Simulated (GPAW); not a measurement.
# 1 ML Co on Ta(110), 3 substrate layers: which magnetic order is lowest, part 2 of 2

Aim: find out whether 1 ML Co on Ta(110), 3 substrate layers carries moments, and which collinear order costs least.

GPAW 26.7.0; PBE; plane waves with GPAW's PAW setups, scalar-relativistic.

So far, largest spin moment in the augmentation sphere (μB): step 2 (run 1 (ferro +)) 1.63.

### 3. Order 2, typed as antiferro q=(1/2,1/2,0) +-

Reversing part of the moments tests the sign of the couplings between them.

The cell is doubled to 8 atoms to hold this order. Its mesh is chosen so that both cells sample the same points.

File order2.py:

```python
import json
import numpy as np
from ase import Atoms
from ase.parallel import paropen, parprint
from gpaw import GPAW

atoms = Atoms(['Ta', 'Ta', 'Ta', 'Ta', 'Ta', 'Ta', 'Co', 'Co'],
    cell=[[3.30256, -4.670526, 0.0],
         [3.30256, 0.0, 0.0],
         [0.0, 0.0, 20.781436]],
    scaled_positions=[[0.0, 0.0, 0.336839],
         [0.5, 0.0, 0.336839],
         [0.0, 0.5, 0.449212],
         [0.5, 0.5, 0.449212],
         [0.0, 0.0, 0.561584],
         [0.5, 0.0, 0.561584],
         [0.0, 0.5, 0.663161],
         [0.5, 0.5, 0.663161]],
    pbc=True,
    magmoms=[0.0, 0.0, 0.0, 0.0, 0.0, 0.0, 2.0, -2.0])
atoms.calc = GPAW(mode={'name': 'pw', 'ecut': 500},
    xc='PBE',
    kpts={'size': (6, 12, 1), 'gamma': True},
    occupations={'name': 'fermi-dirac', 'width': 0.05},
    convergence={'density': 1e-05, 'energy': 1e-05},
    maxiter=250,
    symmetry={'tolerance': 1e-4},
    txt='order2.txt')
e = atoms.get_potential_energy(force_consistent=True)
res = {'free_energy': e, 'energy_sigma0': atoms.get_potential_energy(), 'fermi_energy': atoms.calc.get_fermi_level()}
res['moments'] = atoms.get_magnetic_moments().tolist()
res['total'] = atoms.get_magnetic_moment()
parprint('site moments (muB):', np.round(res['moments'], 3))
parprint(f"total moment: {res['total']:.3f} muB")
parprint(f'free energy: {e:.6f} eV')
atoms.calc.write('order2.gpw')
with paropen('results.json', 'w') as f:
    json.dump(res, f)
```

On the command line:

```sh
$ OMP_NUM_THREADS=1 mpirun -n 4 gpaw python order2.py > order2.log
```

Numbers of over 12 decimals in the logs are rounded to 6 here.

The log of the run:

```text
site moments (muB): [ 0.022 -0.022 -0.019  0.019 -0.115  0.115  1.46  -1.46 ]
total moment: -0.000 muB
free energy: -70.484421 eV

--- order2.txt ---
Input parameters:
  mode=PW(ecut=500),
  convergence={'density': 1e-05, 'energy': 1e-05},
  kpts=MonkhorstPack(size=(6, 12, 1), gamma=True),
  maxiter=250,
  occupations=Occupations(name='fermi-dirac', width=0.05),
  symmetry=Symmetry(tolerance=0.0001),
  xc=XC(name='PBE')

Diagonalizing LCAO Hamiltonian
Converting LCAO to pw mode

             Co
               Co
         Ta

           Ta
             Ta

               Ta
         Ta
           Ta

Atoms  # Å, Bohr magnetons
|   | symbol |        x |         y |         z |    initial magnetic moments |
|---|--------|----------|-----------|-----------|-----------------------------|
| 0 |     Ta | 0.000000 |  0.000000 |  6.999998 | ( 0.0000,  0.0000,  0.0000) |
| 1 |     Ta | 1.651280 | -2.335263 |  6.999998 | ( 0.0000,  0.0000,  0.0000) |
| 2 |     Ta | 1.651280 |  0.000000 |  9.335270 | ( 0.0000,  0.0000,  0.0000) |
| 3 |     Ta | 3.302560 | -2.335263 |  9.335270 | ( 0.0000,  0.0000,  0.0000) |
| 4 |     Ta | 0.000000 |  0.000000 | 11.670522 | ( 0.0000,  0.0000,  0.0000) |
| 5 |     Ta | 1.651280 | -2.335263 | 11.670522 | ( 0.0000,  0.0000,  0.0000) |
| 6 |     Co | 1.651280 |  0.000000 | 13.781438 | ( 0.0000,  0.0000,  2.0000) |
| 7 |     Co | 3.302560 | -2.335263 | 13.781438 | ( 0.0000,  0.0000, -2.0000) |

Unit cell  # Å
| periodic |        x |         y |         z |   lengths |    angles |
|----------|----------|-----------|-----------|-----------|-----------|
|      yes | 3.302560 | -4.670526 |  0.000000 |  5.720202 | 90.000000 |
|      yes | 3.302560 |  0.000000 |  0.000000 |  3.302560 | 90.000000 |
|      yes | 0.000000 |  0.000000 | 20.781436 | 20.781436 | 54.735615 |

Number of symmetries: 2

BZ-sampling:
  Number of BZ points: 72
  Number of IBZ points: 38

  Monkhorst-Pack size: [6, 12, 1]
  Monkhorst-Pack shift: [0.083333, 0.041667, 0.0]

Plane wave coefficients: 8182
Cutoff: 500.0 eV

Spin-components: 2 (collinear spins)
Bands:           62
Projectors:      48
Spin-degeneracy: 1
Datatype:        complex128

Parallelization:
  kpt:    4
  domain: 1
  band:   1

Density:
  Valence electrons: 96.0
  Components: 2
  Grid points: [ 30  18 108]
  Charge: 0.0  # |e|

Potential:
  Grid points: [ 30  18 108]

[... setups left out ...]
Reference energy: -2620840.068217  # eV

eigensolver:
  PPCG
  Converge bands: occupied
  niter=2

density mixing:
  MSR1-Mixer
  Pratt-step length: 0.05
  Maximum mixing coefficient: 0.75
  Old densities: 10
  SVD Regularization: 0.005
  Good broyden scale: 1.0
  Trust region scale: 1.0
  Backstep threshold: 4.0
  History deletion threshold: 6.0
  Fourier metric: weight=20.0, sigma=0.015

occupation numbers:
  Fermi-Dirac:
    width: 0.0500  # eV

poisson solver:
  ecut: 4000.0  # eV

xc functional:
  name: PBE with 2 nearest neighbor stencil

convergence criteria:
- Maximum integral of absolute [dens]ity change: 1e-05 electrons / valence electron
- Maximum [total energy] change in last 3 cyles: 1e-05 eV / valence electron
- Maximum integral of absolute [eigenst]ate change: 4e-08 eV^2 / valence electron
maximum number of iterations: 250

SCF iterations
|iter     |      energy | eigst |  dens |  magmom |
|---------|-------------|-------|-------|---------|
|iter:   1|       0s |  -74.757020 | +0.15 |       |  +0.0000|
|iter:   2|      24s |  -85.430656 | -0.35 | -0.90 |  +0.0000|
|iter:   3|      48s |  -72.500856 | -0.95 | -0.71 |  +0.0000|
|iter:   4|      72s |  -71.760936 | -1.28 | -1.10 |  -0.0000|
|iter:   5|      96s |  -71.226056 | -1.55 | -1.06 |  -0.0000|
|iter:   6|     120s |  -70.766077 | -1.97 | -1.23 |  +0.0000|
|iter:   7|     143s |  -70.583625 | -1.89 | -1.29 |  +0.0000|
|iter:   8|     168s |  -70.413840 | -1.80 | -1.38 |  -0.0000|
|iter:   9|     192s |  -70.375285 | -2.35 | -1.54 |  +0.0000|
|iter:  10|     215s |  -70.378549 | -2.29 | -1.67 |  -0.0000|
[... 18 iterations left out ...]
|iter:  29|     644s |  -70.432729c| -7.56c| -4.54 |  -0.0000|
|iter:  30|     667s |  -70.432726c| -7.73c| -4.81 |  +0.0000|
|iter:  31|     690s |  -70.432723c| -7.80c| -4.56 |  -0.0000|
|iter:  32|     701s |  -70.432717c| -7.70c| -4.56 |  +0.0000|
|iter:  33|     712s |  -70.432719c| -7.87c| -4.99 |  +0.0000|
|iter:  34|     735s |  -70.432719c| -6.98 | -4.87 |  -0.0000|
|iter:  35|     758s |  -70.432718c| -7.47c| -4.02 |  -0.0000|
|iter:  36|     780s |  -70.432715c| -7.26 | -4.60 |  +0.0000|
|iter:  37|     796s |  -70.432720c| -7.70c| -4.11 |  +0.0000|
|iter:  38|     807s |  -70.432716c| -7.79c| -5.15c|  -0.0000|

Converged in 38 steps
Energy contributions relative to reference atoms: (reference = -2620840.068217)

Energy contributions:
  Kinetic:          31.610676
  Coulomb:         -36.604986
  Zero:             -1.418750
  External:          0.000000
  Xc:              -63.967949
  Entropy:          -0.103411
  Spinorbit:         0.000000
  ----------------------------
  Free energy:     -70.484421
  Extrapolated:    -70.432716

dipole moment: (-91.920504, 62.851000, 0.130068)  # |e|*Ang

Total magnetic moment: (0.000000, 0.000000, -0.000003)

Local magnetic moments
|        x |        y |         z |
|----------|----------|-----------|
| 0.000000 | 0.000000 |  0.021597 |  # Ta   0
| 0.000000 | 0.000000 | -0.021598 |  # Ta   1
| 0.000000 | 0.000000 | -0.019115 |  # Ta   2
| 0.000000 | 0.000000 |  0.019115 |  # Ta   3
| 0.000000 | 0.000000 | -0.115350 |  # Ta   4
| 0.000000 | 0.000000 |  0.115350 |  # Ta   5
| 0.000000 | 0.000000 |  1.459728 |  # Co   6
| 0.000000 | 0.000000 | -1.459730 |  # Co   7

Fermi level: 2.280
Eigenvalues  # (at kpt = [0.000, -0.000, 0.000])
| band index |      eig [eV] | occ [0-1] |      eig [eV] | occ [0-1] |
|------------|---------------|-----------|---------------|-----------|
|          0 |       -65.116 |     1.000 |       -65.116 |     1.000 |
|        ... |               |           |               |           |
|         38 |         0.898 |     1.000 |         0.898 |     1.000 |
|         39 |         1.273 |     1.000 |         1.273 |     1.000 |
|         40 |         1.532 |     1.000 |         1.532 |     1.000 |
|         41 |         1.590 |     1.000 |         1.590 |     1.000 |
|         42 |         1.770 |     1.000 |         1.770 |     1.000 |
|         43 |         1.900 |     0.999 |         1.900 |     0.999 |
|         44 |         2.000 |     0.996 |         2.000 |     0.996 |
|         45 |         2.269 |     0.555 |         2.269 |     0.555 |
|         46 |         2.408 |     0.073 |         2.408 |     0.073 |
|         47 |         2.660 |     0.000 |         2.660 |     0.000 |
|         48 |         2.733 |     0.000 |         2.733 |     0.000 |
|         49 |         2.893 |     0.000 |         2.893 |     0.000 |
|         50 |         2.964 |     0.000 |         2.964 |     0.000 |
|         51 |         3.418 |     0.000 |         3.418 |     0.000 |
|         52 |         3.678 |     0.000 |         3.678 |     0.000 |
|         53 |         3.685 |     0.000 |         3.685 |     0.000 |
|        ... |               |           |               |           |
|         61 |         6.131 |     0.000 |         6.131 |     0.000 |

No gap
No difference between direct/indirect transitions
```

Run time: 14 min. Hardware: 4 MPI ranks of Arm Neoverse V1, shared host; peak memory 2 GiB.

Spin moment in the augmentation sphere by atom:

```csv
atom,spin moment in the augmentation sphere (μB)
Ta1,0.02
Ta2,-0.02
Ta3,-0.02
Ta4,0.02
Ta5,-0.12
Ta6,0.12
Co7,1.46
Co8,-1.46
```

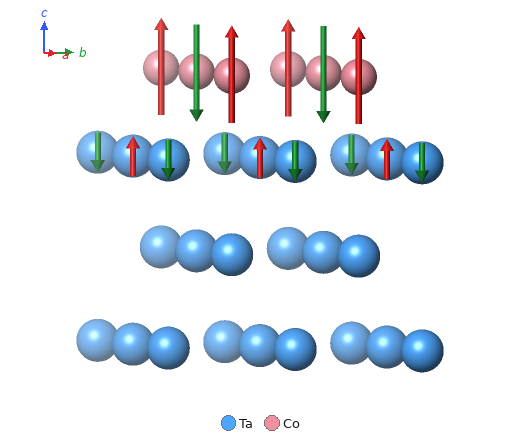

Spin moment in the augmentation sphere as arrows, the longest 1.46 μB. Up and down stand for the sign. Arrows give size and sign along the axis of quantisation, drawn up and down the page. Each arrow also spans its atom, so small moments look longer than they are. The two directions have two colours. 1×2×1 cells are drawn. Some periodic images of atoms are drawn too.

This step gave:

```yaml
magnetization: 0 μB
final_state: antiferromagnetic
```

It lies 106 meV a seeded atom over the first start, and its largest moment is 1.46 μB against 1.63 μB.

### 4. Start 3: antiferro q=(0,1/2,0) +-

Reversing part of the moments tests the sign of the couplings between them.

This order needs a doubled cell of 8 atoms. Its mesh is chosen so that both cells sample the same points.

File order3.py:

```python
import json
import numpy as np
from ase import Atoms
from ase.parallel import paropen, parprint
from gpaw import GPAW

atoms = Atoms(['Ta', 'Ta', 'Ta', 'Ta', 'Ta', 'Ta', 'Co', 'Co'],
    cell=[[1.65128, -2.335263, 0.0],
         [3.30256, 4.670526, 0.0],
         [0.0, 0.0, 20.781436]],
    scaled_positions=[[0.0, 0.0, 0.336839],
         [0.0, 0.5, 0.336839],
         [0.5, 0.25, 0.449212],
         [0.5, 0.75, 0.449212],
         [0.0, 0.0, 0.561584],
         [0.0, 0.5, 0.561584],
         [0.5, 0.25, 0.663161],
         [0.5, 0.75, 0.663161]],
    pbc=True,
    magmoms=[0.0, 0.0, 0.0, 0.0, 0.0, 0.0, 2.0, -2.0])
atoms.calc = GPAW(mode={'name': 'pw', 'ecut': 500},
    xc='PBE',
    kpts={'size': (12, 6, 1), 'gamma': True},
    occupations={'name': 'fermi-dirac', 'width': 0.05},
    convergence={'density': 1e-05, 'energy': 1e-05},
    maxiter=250,
    symmetry={'tolerance': 1e-4},
    txt='order3.txt')
e = atoms.get_potential_energy(force_consistent=True)
res = {'free_energy': e, 'energy_sigma0': atoms.get_potential_energy(), 'fermi_energy': atoms.calc.get_fermi_level()}
res['moments'] = atoms.get_magnetic_moments().tolist()
res['total'] = atoms.get_magnetic_moment()
parprint('site moments (muB):', np.round(res['moments'], 3))
parprint(f"total moment: {res['total']:.3f} muB")
parprint(f'free energy: {e:.6f} eV')
atoms.calc.write('order3.gpw')
with paropen('results.json', 'w') as f:
    json.dump(res, f)
```

On the command line:

```sh
$ OMP_NUM_THREADS=1 mpirun -n 4 gpaw python order3.py > order3.log
```

The log of the run:

```text
site moments (muB): [-0.    -0.    -0.004  0.004  0.     0.     1.549 -1.549]
total moment: -0.000 muB
free energy: -70.557320 eV

--- order3.txt ---
Input parameters:
  mode=PW(ecut=500),
  convergence={'density': 1e-05, 'energy': 1e-05},
  kpts=MonkhorstPack(size=(12, 6, 1), gamma=True),
  maxiter=250,
  occupations=Occupations(name='fermi-dirac', width=0.05),
  symmetry=Symmetry(tolerance=0.0001),
[...]
|         41 |         1.417 |     1.000 |         1.417 |     1.000 |
[...]
|         51 |         2.951 |     0.000 |         2.951 |     0.000 |
|         52 |         3.110 |     0.000 |         3.110 |     0.000 |
|         53 |         3.415 |     0.000 |         3.415 |     0.000 |
|        ... |               |           |               |           |
|         61 |         6.110 |     0.000 |         6.110 |     0.000 |

No gap
No difference between direct/indirect transitions

[key lines of the parts left out:]
Free energy:     -70.557320
Converged in 30 steps
dipole moment: (-23.737962, -33.570531, 0.142217)  # |e|*Ang
Fermi level: 2.297
```

Elapsed: 9.1 min, on 4 MPI ranks; peak memory 1.9 GiB; 37 min of CPU time.

Spin moment in the augmentation sphere by atom:

```csv
atom,spin moment in the augmentation sphere (μB)
Ta1,0.00
Ta2,0.00
Ta3,0.00
Ta4,0.00
Ta5,0.00
Ta6,0.00
Co7,1.55
Co8,-1.55
```

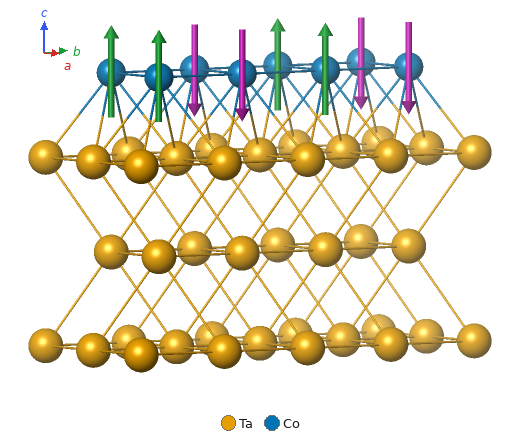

Spin moment in the augmentation sphere as arrows, the longest 1.55 μB. Up and down stand for the sign. Arrows give size and sign along the axis of quantisation, drawn up and down the page. The two directions have two colours. 2×2×1 cells are drawn. Some periodic images of atoms are drawn too.

This step gave:

```
magnetization : 0 μB
final state   : antiferromagnetic
```

It lies 69.2 meV a seeded atom over the first start, and its largest moment is 1.55 μB against 1.63 μB.

### 5. Start 4: no spin polarisation

A run without seeds gives the energy of the state without moments.

File nospin.py:

```python
import json
import numpy as np
from ase import Atoms
from ase.parallel import paropen, parprint
from gpaw import GPAW

atoms = Atoms(['Ta', 'Ta', 'Ta', 'Co'],
    cell=[[1.65128, -2.335263, 0.0],
         [1.65128, 2.335263, 0.0],
         [0.0, 0.0, 20.781436]],
    scaled_positions=[[0.0, 0.0, 0.336839],
         [0.5, 0.5, 0.449212],
         [0.0, 0.0, 0.561584],
         [0.5, 0.5, 0.663161]],
    pbc=True)
atoms.calc = GPAW(mode={'name': 'pw', 'ecut': 500},
    xc='PBE',
    kpts={'size': (12, 12, 1), 'gamma': True},
    occupations={'name': 'fermi-dirac', 'width': 0.05},
    convergence={'density': 1e-05, 'energy': 1e-05},
    maxiter=250,
    symmetry={'tolerance': 1e-4},
    txt='nospin.txt')
e = atoms.get_potential_energy(force_consistent=True)
res = {'free_energy': e, 'energy_sigma0': atoms.get_potential_energy(), 'fermi_energy': atoms.calc.get_fermi_level()}
parprint(f'free energy: {e:.6f} eV')
atoms.calc.write('nospin.gpw')
with paropen('results.json', 'w') as f:
    json.dump(res, f)
```

On the command line:

```sh
$ OMP_NUM_THREADS=1 mpirun -n 4 gpaw python nospin.py > nospin.log
```

The log of the run:

```text
free energy: -35.113659 eV

--- nospin.txt ---
Input parameters:
  mode=PW(ecut=500),
  convergence={'density': 1e-05, 'energy': 1e-05},
  kpts=MonkhorstPack(size=(12, 12, 1), gamma=True),
  maxiter=250,
  occupations=Occupations(name='fermi-dirac', width=0.05),
  symmetry=Symmetry(tolerance=0.0001),
  xc=XC(name='PBE')

Diagonalizing LCAO Hamiltonian
Converting LCAO to pw mode

           Co

       Ta

           Ta

[...]
|          0 |       -65.229 |     2.000 |
|        ... |               |           |
|         16 |         0.559 |     2.000 |
|         17 |         0.972 |     2.000 |
|         18 |         1.329 |     2.000 |
|         19 |         1.560 |     2.000 |
[...]
|         29 |         5.375 |     0.000 |
|         30 |         5.568 |     0.000 |
|         31 |         5.575 |     0.000 |
|         32 |         5.778 |     0.000 |

No gap
No difference between direct/indirect transitions

[key lines of the parts left out:]
Free energy:     -35.113659
Converged in 21 steps
dipole moment: (-23.741679, -0.000000, 0.053062)  # |e|*Ang
Fermi level: 2.197
```

Elapsed: 53 s, on 4 MPI ranks; peak memory 0.89 GiB.

This step gave:

* final state: non-magnetic (no spin polarisation)

It lies 234 meV a seeded atom over the first start.

### 6. The states side by side

These are free energies at a smearing of 0.05 eV, so its entropy term is in the differences. They are divided by the number of seeded atoms, so that cells of unlike size compare. Wavevectors q in the names are fractions of the reciprocal vectors of the first run's cell.

Orders:

```csv
start,final state,typed order kept,energy over the lowest (meV a seeded atom),largest site moment (μB),net moment (μB a primitive cell),mesh matched,CPU time (s)
ferro +,ferromagnetic,yes,0,1.635,1.532,yes,535.5
"antiferro q=(1/2,1/2,0) +-",antiferromagnetic,yes,105.6,1.46,0,yes,3388
"antiferro q=(0,1/2,0) +-",antiferromagnetic,yes,69.19,1.549,0,yes,2191
no spin polarisation,non-magnetic,-,234.2,0,0,yes,211.5
```

### 7. Summary of results

```yaml
lowest_state_found: ferromagnetic (typed ferro +)
largest_site_moment: 1.63 μB
next_state: antiferromagnetic, 69.2 meV a seeded atom higher
energy_gained_by_spin_polarisation: 234 meV a seeded atom
```

What this shows: The lowest state found is ferromagnetic, reached from the start ferro +, with moments up to 1.63 μB. The next state costs 69 meV a seeded atom. Only 4 starts are shown; other collinear patterns, canted and longer-period orders are not.

[Logs and program files are shortened in this print: banners, set-up blocks, solver, clock and traceback lines can be left out without a mark of their own.]

[Logs are printed without paths, hosts, clocks, repeated set-up lines and the standing remarks that a program may print on its own settings, such as how far it seeks lower states.]

[Hosts, paths, dates, database ids (printed as entryN), source tags and the programs' standing remarks are cut or masked in the printed files.]

[Where a cell is said to come from a database of computed structures, the database is the Materials Project.]
